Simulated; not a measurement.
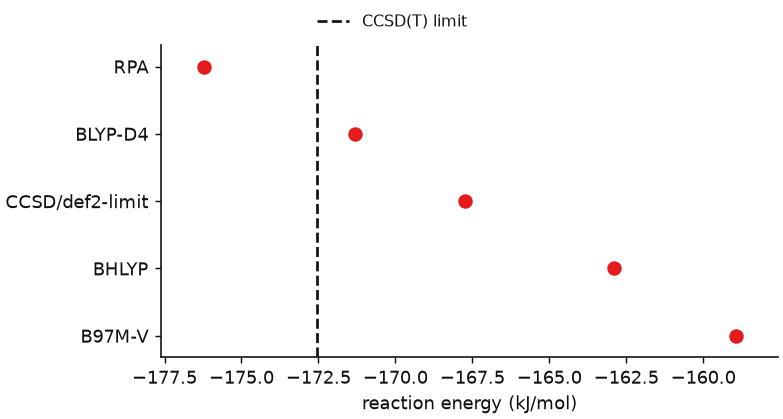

Electronic reaction energy of B₂H₄O (BBO) + C₂H₉NSi (CCN[SiH3]) → C₂H₁₀BNSi (BN([SiH3])CC) + BH₃O (BO) (SMILES in brackets) at several levels (functionals in def2-TZVPP unless a basis is named), isolated molecules at PBE0-D4 triple-zeta geometries, minima by their frequencies, no zero-point or thermal terms. The line is frozen-core CCSD(T) at the basis limit (MP2 extrapolated from triple and quadruple zeta, plus CCSD(T) less MP2 in a smaller set). RPA holds a correlation term that converges slowly with the basis, so part of the distance to the limit is basis error. No dispersion term is added to BHLYP.

Question: What range do the values span, the line included?

Answer: From −176.2 kJ/mol (RPA) to −158.9 kJ/mol (B97M-V).

Question: Give the values.

Answer:
```csv
level,kJ/mol,less CCSD(T) limit
RPA,−176.2,−3.7
BLYP-D4,−171.3,1.2
CCSD/def2-limit,−167.7,4.8
BHLYP,−162.9,9.6
B97M-V,−158.9,13.6
CCSD(T) limit,−172.5,0.0
```

Note: one conformer of each flexible molecule.
